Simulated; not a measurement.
Geometry relaxation, with input and output: YIr2Si2 (part 1 of 2)

System: YIr2Si2 (I4/mmm, 5 atoms in the cell).
Method: DFT r2SCAN, scalar-relativistic, plane waves, PAW, no spin polarisation.

Figures and captions count atoms from 1; the log counts them from 0 in places.

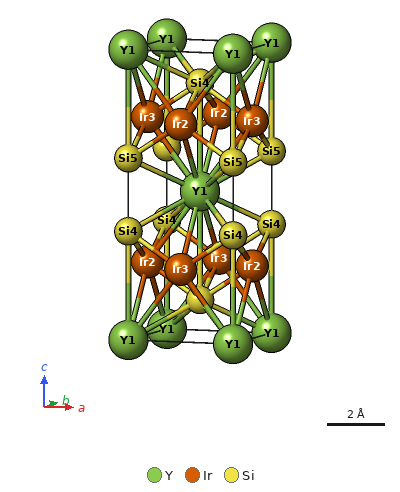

*The structure as given in the input (ball-and-stick view of the cell 2 times as large as that of the calculation, set on its symmetry axes, seen slightly off an axis; atoms are numbered from 1 in the order of the input).*

Input file:
```yaml
crystal:
  lattice:
    - [-1.9793546872, 1.9793546872, 5.1835575719]
    - [1.9793546872, -1.9793546872, 5.1835575719]
    - [1.9793546872, 1.9793546872, -5.1835575719]
  atoms:
    - { symbol: "Y", position: [0.0, 0.0, 0.0] }
    - { symbol: Ir, position: [0.75, 0.25, 0.5] }
    - { symbol: Ir, position: [0.25, 0.75, 0.5] }
    - { symbol: Si, position: [0.374, 0.374, 0.0] }
    - { symbol: Si, position: [0.626, 0.626, 0.0] }
basis:
  ecutwfc: 500
  ecutrho_ratio: 4
kpoints:
  mp_grid: { grid: [10, 10, 10] }
hamiltonian:
  xc: r2scan
scf:
  occupations: { method: gaussian, width: 0.05 }
output:
  forces: true
  stress: true
  eigenvalues: true
relax:
  f_tol: 0.02
  max_steps: 40
  cell: { stress_tol: 0.2, fix: [volume] }
```

Run on 8 threads of Intel Xeon @ 2.50GHz (Skylake/Cascade Lake), 32 GiB of memory available, shared host.

Launch command:
```bash
dft run input.yaml --threads 8 --pin off --max-ram 15360MiB --backend cpu --events-out ev --progress --plain --runs-dir out
```

Output:
```
basis.fft_grid_basis auto: the FFT boxes are laid along the combinations [[1, 0, 1], [0, 1, 1], [0, 0, 1]] of the cell's own vectors, 3.959, 3.959 and 5.891 Å long. The dense box has 30×30×45 points. Along the cell's own vectors, as sized, it would have 45×45×45, 2.25 times as many. Of the 16 symmetry operations that the crystal satisfies within crystal.symmetry.tolerance (time reversal apart; of a slab, those that keep its plane) the dense box along the cell's own vectors carries 16, and the one as laid loses 12 of those. basis.fft_grid_basis: typed keeps the cell's own vectors: state it where this run's energies or levels are differenced outside the engine with another run's, or held beside a run that keeps those vectors.
Engine: dft, x86_64-unknown-linux-gnu
Pseudopotentials: kind: paw
Pseudopotential: Y, paw, valence charge 11, recommended cutoff 500 eV (meta_gga), Y.paw
Pseudopotential: Ir, paw, valence charge 17, recommended cutoff 500 eV (meta_gga), Ir.paw
Pseudopotential: Si, paw, valence charge 4, recommended cutoff 500 eV (meta_gga), Si.paw
Functional definition: r2SCAN
  parameter k0 = 0.174
  parameter k1 = 0.065
  parameter a1 = 4.9479
  exchange = r2scan_x(k0 = k0, k1 = k1, a1 = a1)
  correlation = r2scan_c
Crystal: 5 atoms, lattice volume = 81.233 Å³
Basis set: ecut = 500 eV, 2027 PW (Γ), FFT grids on a1+a3, a2+a3, a3, exchange–correlation on 120×120×180 points (64 copies of the dense FFT grid, shifted against one another)
Bands: 32, of which v1, the nominal top of the filled ones, is band 27 counted from 1 (26 counted from 0)
Symmetry: 16 space group operations
Space group: I4/mmm (ITA 139), of the structure as read, at distance tolerance 4.3e-5 Å
k-points: 102 of 1000
Non-local potential: Y, projectors of the file, l = 0: 3, l = 1: 2, l = 2: 2, l = 3: 1
Non-local potential: Ir, projectors of the file, l = 0: 3, l = 1: 2, l = 2: 2, l = 3: 1
Non-local potential: Si, projectors of the file, l = 0: 2, l = 1: 2, l = 2: 2
PAW form: soft (Blöchl's): semilocal exchange-correlation on the pseudo side does not see the compensation charge
PAW frozen core: Y, regenerated for the run's functional (the file was generated under x = pbe(κ = 0.804, μ = 0.2195149727645171), c = pbe(β = 0.06672455060314922))
PAW frozen core: Ir, regenerated for the run's functional (the file was generated under x = pbe(κ = 0.804, μ = 0.2195149727645171), c = pbe(β = 0.06672455060314922))
PAW frozen core: Si, regenerated for the run's functional (the file was generated under x = pbe(κ = 0.804, μ = 0.2195149727645171), c = pbe(β = 0.06672455060314922))
PAW one-centre angular grid: Y, 590 points (default); XC on 160 Gauss nodes
PAW one-centre angular grid: Ir, 590 points (default); XC on 160 Gauss nodes
PAW one-centre angular grid: Si, 302 points (default); XC on 160 Gauss nodes
Initial density: superposition of atomic densities (neutral atoms: chi_scale 0, normalization atom), corrected by the library's trained network
Initial wavefunctions: pseudopotential atomic-orbital guess
Functional: x = r2scan, c = r2scan; τ floored in thin density (d = 2e-4 eV/Å³)
SCF iter   1: F=—  HF=-29040.948720 eV  |F-HF|=—  |Δ(HF+E_count)|=         —  Δρ=1.44e-2  dr2=3.59e-1  dr2_τ=1.95e-1  ethr=1.77e-3  ⟨swp⟩=6.0  Hψ=13544  notcnv=0
preconditioner: auto → Kerker (q_TF=auto, 2.541 Å⁻¹)  [metal: Δε(μ)=0.054 eV  Ē_g=10.713 eV  σ=0.050 eV  W_gap=0.44  n_scr=24 (ndim 8)  ℏωp=24.4 eV  f_vac=0.000  D(μ)=1.76/eV (n_scr^D=10)]
SCF iter   2: F=—  HF=-29040.985083 eV  |F-HF|=—  |Δ(HF+E_count)|=   3.64e-2  Δρ=5.40e-3  dr2=4.79e-2  dr2_τ=9.52e-3  ethr=6.77e-4  ⟨swp⟩=2.5  Hψ=5361  notcnv=0  defer=125
SCF iter   3: F=—  HF=-29040.982463 eV  |F-HF|=—  |Δ(HF+E_count)|=   2.62e-3  Δρ=2.44e-3  dr2=8.40e-3  dr2_τ=2.93e-4  ethr=9.04e-5  ⟨swp⟩=2.1  Hψ=3966  notcnv=0  defer=125
SCF iter   4: F=—  HF=-29040.981546 eV  |F-HF|=—  |Δ(HF+E_count)|=   9.17e-4  Δρ=4.76e-4  dr2=2.20e-4  dr2_τ=6.03e-6  ethr=1.58e-5  ⟨swp⟩=2.7  Hψ=5139  notcnv=0  defer=125
SCF iter   5: F=—  HF=-29040.981576 eV  |F-HF|=—  |Δ(HF+E_count)|=   2.93e-5  Δρ=9.82e-5  dr2=7.39e-6  dr2_τ=1.15e-6  ethr=4.15e-7  ⟨swp⟩=2.0  Hψ=4827  notcnv=0  defer=125
SCF iter   6: F=—  HF=-29040.981578 eV  |F-HF|=—  |Δ(HF+E_count)|=   2.20e-6  Δρ=2.24e-5  dr2=4.30e-7  dr2_τ=5.20e-8  ethr=1.40e-8  ⟨swp⟩=2.0  Hψ=4732  notcnv=0  defer=124
SCF iter   7: F=-29040.981578 eV  HF=-29040.981578 eV  |F-HF|=9.47e-9  |Δ(HF+E_count)|=   9.46e-8  Δρ=4.30e-6  dr2=3.18e-8  dr2_τ=2.44e-9  ethr=1.89e-10  ⟨swp⟩=10.3  Hψ=14256  notcnv=0
SCF 1 converged in 7 iterations: F = -29040.981578 eV  dr2 = 3.18e-8
  greatest PAW one-centre occupation: 1.001 electrons in one spin orbital (limit 2), on the Ir atom at site 2 (counted from 0), in its partial waves of l = 1
relax step   1: F+E_penalty+E_count = -29040.98157800 eV  Δ(F+E_penalty+E_count) = +0.000e0 eV  max|allowed force component| = 7.190e-1 eV/Å  Δτ_max = 0.0000 Å  P = +5.300 GPa  Ω = 81.233 Å³  fix = [volume]  reactions: volume +5.300 GPa  (7 SCF iters, dr2 threshold 1.00e-7 eV, accepted)
Basis set: ecut = 500 eV, 2113 PW (Γ), FFT grids on a1+a3, a2+a3, a3, exchange–correlation on 120×120×180 points (64 copies of the dense FFT grid, shifted against one another)
Initial density: handed on by an earlier stage of this run
Initial wavefunctions: those handed on with the density
iter 1 solved again at ethr=4.93e-5 eV; its pass at ethr=3.10e-3 eV (dr2=2.61e-2 eV) is discarded
SCF iter   1: F=—  HF=-29041.011813 eV  |F-HF|=—  |Δ(HF+E_count)|=         —  Δρ=6.10e-3  dr2=2.67e-2  dr2_τ=3.28e-1  ethr=4.93e-5  ⟨swp⟩=1.2  Hψ=18517  notcnv=0
preconditioner: auto → Kerker (q_TF=auto, 2.541 Å⁻¹)  [metal: Δε(μ)=0.014 eV  Ē_g=10.609 eV  σ=0.050 eV  W_gap=0.15  n_scr=30 (ndim 8)  ℏωp=24.4 eV  f_vac=0.000  D(μ)=1.58/eV (n_scr^D=10)]
SCF iter   2: F=—  HF=-29041.190042 eV  |F-HF|=—  |Δ(HF+E_count)|=   1.78e-1  Δρ=3.20e-3  dr2=7.48e-3  dr2_τ=3.27e-4  ethr=4.93e-5  ⟨swp⟩=2.1  Hψ=6330  notcnv=0
SCF iter   3: F=—  HF=-29041.188804 eV  |F-HF|=—  |Δ(HF+E_count)|=   1.24e-3  Δρ=8.45e-4  dr2=6.95e-4  dr2_τ=7.09e-5  ethr=1.41e-5  ⟨swp⟩=2.3  Hψ=4575  notcnv=0
SCF iter   4: F=—  HF=-29041.188761 eV  |F-HF|=—  |Δ(HF+E_count)|=   4.31e-5  Δρ=2.63e-4  dr2=4.33e-5  dr2_τ=3.59e-6  ethr=1.31e-6  ⟨swp⟩=2.0  Hψ=4638  notcnv=0
SCF iter   5: F=—  HF=-29041.188784 eV  |F-HF|=—  |Δ(HF+E_count)|=   2.27e-5  Δρ=7.27e-5  dr2=5.76e-6  dr2_τ=2.55e-7  ethr=8.18e-8  ⟨swp⟩=2.0  Hψ=4506  notcnv=0
SCF iter   6: F=-29041.188787 eV  HF=-29041.188787 eV  |F-HF|=1.51e-7  |Δ(HF+E_count)|=   3.12e-6  Δρ=1.59e-5  dr2=4.98e-7  dr2_τ=3.31e-8  ethr=9.43e-10  ⟨swp⟩=4.1  Hψ=15450  notcnv=0
SCF 2 converged in 6 iterations: F = -29041.188787 eV  dr2 = 4.98e-7
relax step   2: F+E_penalty+E_count = -29041.18878696 eV  Δ(F+E_penalty+E_count) = -2.072e-1 eV  max|allowed force component| = 5.639e-1 eV/Å  Δτ_max = 0.0170 Å  P = +2.594 GPa  Ω = 81.233 Å³  energy of the carried Pulay correction = +1.433e-15 eV  fix = [volume]  reactions: volume +2.594 GPa  (6 SCF iters, dr2 threshold 5.00e-7 eV, accepted)
Basis set: ecut = 500 eV, 2099 PW (Γ), FFT grids on a1+a3, a2+a3, a3, exchange–correlation on 120×120×180 points (64 copies of the dense FFT grid, shifted against one another)
iter 1 solved again at ethr=2.39e-6 eV; its pass at ethr=3.10e-3 eV (dr2=1.27e-3 eV) is discarded
SCF iter   1: F=—  HF=-29041.201620 eV  |F-HF|=—  |Δ(HF+E_count)|=         —  Δρ=1.38e-3  dr2=1.34e-3  dr2_τ=8.03e-4  ethr=2.39e-6  ⟨swp⟩=2.2  Hψ=15079  notcnv=0
preconditioner: auto → Kerker (q_TF=auto, 2.541 Å⁻¹)  [metal: Δε(μ)=0.009 eV  Ē_g=10.574 eV  σ=0.050 eV  W_gap=0.10  n_scr=30 (ndim 8)  ℏωp=24.4 eV  f_vac=0.000  D(μ)=1.75/eV (n_scr^D=10)]
SCF iter   2: F=—  HF=-29041.201963 eV  |F-HF|=—  |Δ(HF+E_count)|=   3.43e-4  Δρ=7.75e-4  dr2=4.26e-4  dr2_τ=1.31e-5  ethr=2.39e-6  ⟨swp⟩=2.0  Hψ=4588  notcnv=0
SCF iter   3: F=—  HF=-29041.201914 eV  |F-HF|=—  |Δ(HF+E_count)|=   4.92e-5  Δρ=1.38e-4  dr2=2.27e-5  dr2_τ=4.40e-6  ethr=8.03e-7  ⟨swp⟩=2.0  Hψ=4676  notcnv=0
SCF iter   4: F=—  HF=-29041.201914 eV  |F-HF|=—  |Δ(HF+E_count)|=   6.75e-7  Δρ=4.44e-5  dr2=1.46e-6  dr2_τ=2.99e-7  ethr=4.28e-8  ⟨swp⟩=2.0  Hψ=4711  notcnv=0
SCF iter   5: F=-29041.201915 eV  HF=-29041.201915 eV  |F-HF|=1.07e-7  |Δ(HF+E_count)|=   7.23e-7  Δρ=1.60e-5  dr2=2.24e-7  dr2_τ=2.27e-8  ethr=9.43e-10  ⟨swp⟩=5.7  Hψ=13149  notcnv=0
SCF 3 converged in 5 iterations: F = -29041.201915 eV  dr2 = 2.24e-7
relax step   3: F+E_penalty+E_count = -29041.20191508 eV  Δ(F+E_penalty+E_count) = -1.313e-2 eV  max|allowed force component| = 1.318e-2 eV/Å  Δτ_max = 0.0240 Å  P = +1.700 GPa  Ω = 81.233 Å³  energy of the carried Pulay correction = +1.046e-15 eV  fix = [volume]  reactions: volume +1.700 GPa  (5 SCF iters, dr2 threshold 5.00e-7 eV, accepted)
Initial wavefunctions: pseudopotential atomic-orbital guess (no wavefunctions were taken with the density)
iter 1 solved again at ethr=9.65e-8 eV; its pass at ethr=3.10e-3 eV (dr2=5.11e-5 eV) is discarded
SCF iter   1: F=—  HF=-29041.201917 eV  |F-HF|=—  |Δ(HF+E_count)|=         —  Δρ=2.47e-4  dr2=2.27e-6  dr2_τ=1.59e-5  ethr=9.65e-8  ⟨swp⟩=3.9  Hψ=22399  notcnv=0
preconditioner: auto → Kerker (q_TF=auto, 2.541 Å⁻¹)  [metal: Δε(μ)=0.005 eV  Ē_g=10.578 eV  σ=0.050 eV  W_gap=0.06  n_scr=30 (ndim 8)  ℏωp=24.4 eV  f_vac=0.000  D(μ)=1.74/eV (n_scr^D=10)]
SCF iter   2: F=—  HF=-29041.202103 eV  |F-HF|=—  |Δ(HF+E_count)|=   1.86e-4  Δρ=1.26e-4  dr2=6.14e-7  dr2_τ=3.77e-6  ethr=4.28e-9  ⟨swp⟩=2.1  Hψ=4935  notcnv=0
SCF iter   3: F=—  HF=-29041.202175 eV  |F-HF|=—  |Δ(HF+E_count)|=   7.16e-5  Δρ=7.50e-6  dr2=3.28e-8  dr2_τ=3.57e-9  ethr=1.16e-9  ⟨swp⟩=2.0  Hψ=5070  notcnv=0
SCF iter   4: F=—  HF=-29041.202175 eV  |F-HF|=—  |Δ(HF+E_count)|=   3.18e-8  Δρ=2.67e-6  dr2=6.77e-9  dr2_τ=1.40e-9  ethr=6.18e-11  ⟨swp⟩=2.0  Hψ=5048  notcnv=0
SCF iter   5: F=—  HF=-29041.202175 eV  |F-HF|=—  |Δ(HF+E_count)|=   1.15e-8  Δρ=1.21e-6  dr2=1.00e-9  dr2_τ=1.97e-10  ethr=1.28e-11  ⟨swp⟩=2.0  Hψ=4733  notcnv=0
SCF iter   6: F=-29041.202175 eV  HF=-29041.202175 eV  |F-HF|=5.09e-11  |Δ(HF+E_count)|=   1.18e-9  Δρ=3.43e-7  dr2=1.89e-10  dr2_τ=3.14e-11  ethr=1.51e-12  ⟨swp⟩=4.2  Hψ=11166  notcnv=0
SCF 4 converged in 6 iterations: F = -29041.202175 eV  dr2 = 1.89e-10
relax step   4: F+E_penalty+E_count = -29041.20217462 eV  Δ(F+E_penalty+E_count) = -2.595e-4 eV  max|allowed force component| = 1.326e-2 eV/Å  Δτ_max = 0.0000 Å  P = +1.705 GPa  Ω = 81.233 Å³  fix = [volume]  reactions: volume +1.705 GPa  stress off target by 8.17e-2 GPa on what of the cell is left free  SCF on the basis re-selected at this cell (its energy is not comparable with the rows above)  (6 SCF iters)
```

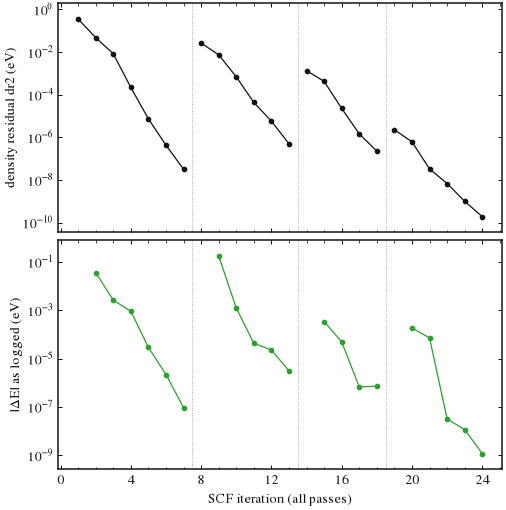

*Convergence of the self-consistent field: density residual dr2 and size of the energy change against the SCF iteration. The dotted lines part the SCF passes of the relaxation: geometry steps, rejected trials and re-solves on a re-selected basis.*

The passes take 7, 6, 5 and 6 iterations.

Run time: the r2SCAN fixed-volume relaxation behind this (5 atoms in its input) took 16 s on 8 threads of Intel Xeon Platinum 8259CL (Skylake/Cascade Lake). The machine was shared, so the time is rough. The program was a development build.
